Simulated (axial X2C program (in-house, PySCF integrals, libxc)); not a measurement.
# Run report: WC⁻, relativistic diatomic calculation

- system: WC⁻, single determinant with Ω = 3/2.
- method: B97-3, two-component X2C with atomic mean-field Coulomb and Gaunt terms, W dyall-acv3z, C dyall-av3z (cores contracted) (axial X2C program (in-house, PySCF integrals, libxc))

The input:
```
{"zs": [74, 6], "q": -1, "bas": ["dyall-acv3z", "dyall-av3z"], "levels": ["PBE0", "HF", "B97-3"], "cc": true, "r0": 1.87, "thr": -1.0, "nmax": 90, "npts": 10, "nst": 2, "ntry": 6}
```

The line is the task of a batch: nuclear charges, charge, bases, the levels to run, a first guess of the distance and further settings. This report covers B97-3 with spin-orbit coupling. The log is that of the reference distance 1.712 Å.

The run was one of a batch that the task file lists, launched with:
```bash
python <driver script> task.json out
```

Output:
```
two-component X2C + atomic mean field  B97-3
basis functions 252  fitting functions 1232  grid points 5078
iter        total energy     max residual
   1     -16180.085643657     1.03e-01
   2     -16180.086234764     4.06e-03
   3     -16180.084369077     1.24e-02
   4     -16180.085947639     6.16e-03
   5     -16180.086515411     5.76e-04
   6     -16180.086519322     2.74e-04
   7     -16180.086520135     2.39e-05
   8     -16180.086520198     1.53e-05
   9     -16180.086520220     7.82e-06
  10     -16180.086520225     3.96e-06
  11     -16180.086520227     1.22e-06
converged
one-electron -22475.33142350  Coulomb 6505.68984071  exact exchange -88.44422837  xc functional -245.23211250  nuclear repulsion 137.23988414  atomic mean-field constant -14.00848070
```

The points of the curve:

```csv
R (Å),E (hartree),"dipole (D; origin at the first atom, positive when the second is positive)",highest filled (eV),lowest empty (eV)
1.609,−16180.076329,−3.02,−0.10,1.85
1.661,−16180.084339,−3.50,−0.17,1.84
1.712,−16180.086520,−3.93,−0.24,1.83
1.772,−16180.083363,−4.37,−0.29,1.82
1.832,−16180.075658,−4.74,−0.30,1.81
```

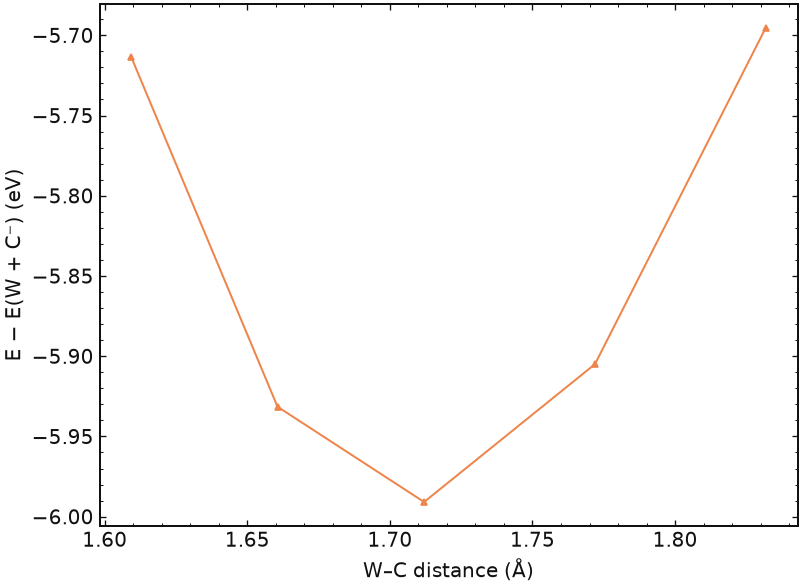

Energy at 5 bond lengths, for one set of occupations held fixed; the line joins the points. A polynomial of degree 3 through 5 points gives rₑ = 1.709 Å, ωₑ = 1070 cm⁻¹ and Bₑ = 0.5126 cm⁻¹. The minimum lies 5.99 eV below W + C⁻, each computed as one determinant at the same level.

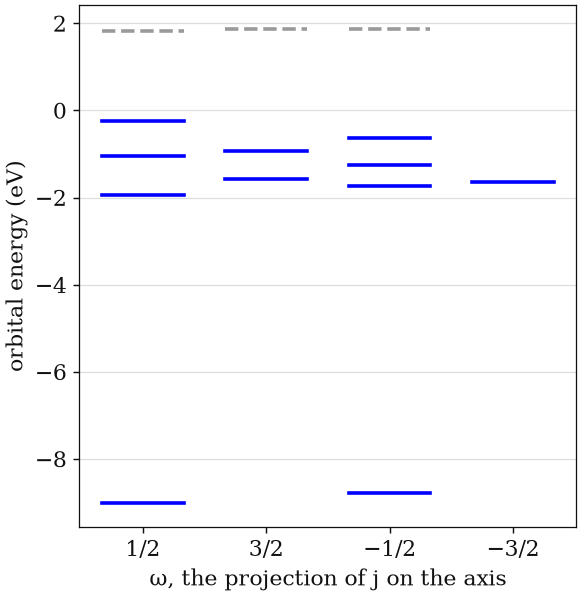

Orbital energies near the frontier at 1.71 Å, filled (solid) and empty (dashed). The highest filled spinor (1/2; 53 % W s, 17 % C p) lies at −0.24 eV, the lowest empty one (1/2; 98 % W p) at 1.83 eV.

Summary:

- outcome: converged
- bond length rₑ: 1.709 Å
- ωₑ: 1070 cm⁻¹
- energy at the minimum: −16180.08652 hartree
- depth below the fragments: 5.99 eV
- hardware: 1 thread of Arm Neoverse V1, 24 GiB of memory available, shared host
- wall time: 8.6 s

Notes:

Caveats: 5 of the 10 points asked for were kept.
